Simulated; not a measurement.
# What relaxation does to 80SiO₂–20Na₂O (mol %) glass

An 80SiO₂–20Na₂O (mol %) glass at 2.38 g/cm³. 90 atoms were held at 4500 K as a melt, then quenched to 300 K at 10 K/ps, with the pair potential of Pedone and co-workers (2006). After that the atoms were relaxed with PBE in the fixed cell. The density is an input, not a result. The plots compare the cell that the potential left with the relaxed one, as smoothed shares.

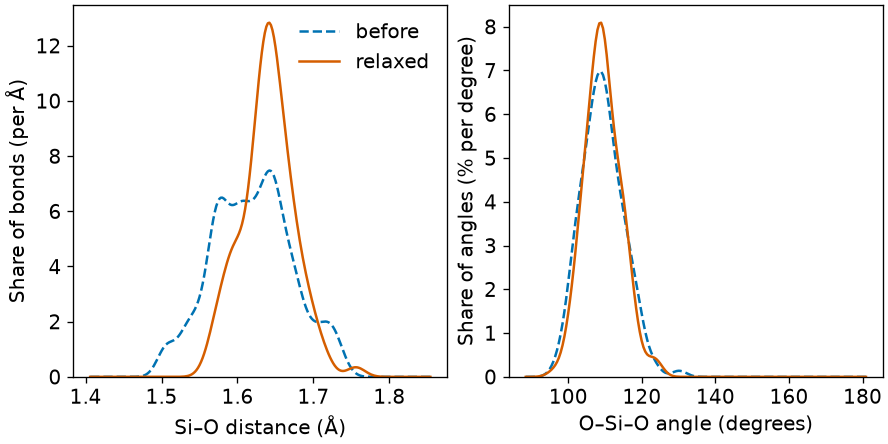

The mean Si–O bond goes from 1.620 to 1.640 Å, and its spread from 0.052 to 0.035 Å. The O–Si–O angles average 109.3° before and 109.4° after, with standard deviations of 5.7° and 4.9°. The relaxation frees 90 meV per atom; the start was a snapshot at 300 K, so about 39 meV of it is heat, and part of the first spread is thermal motion. No Si atom changes its number of O neighbours.

Values given without a source come from calculations.

Measured cost of the runs behind these results (PBE, Na2Si4O9, 90 atoms, k-mesh 1×1×1, cutoff 420 eV), all on 4 threads of Arm Neoverse V1, shared host:

| run | wall time |
| --- | --- |
| SCF and DOS | 18 s |
| relaxation of atoms | 3.2 min |
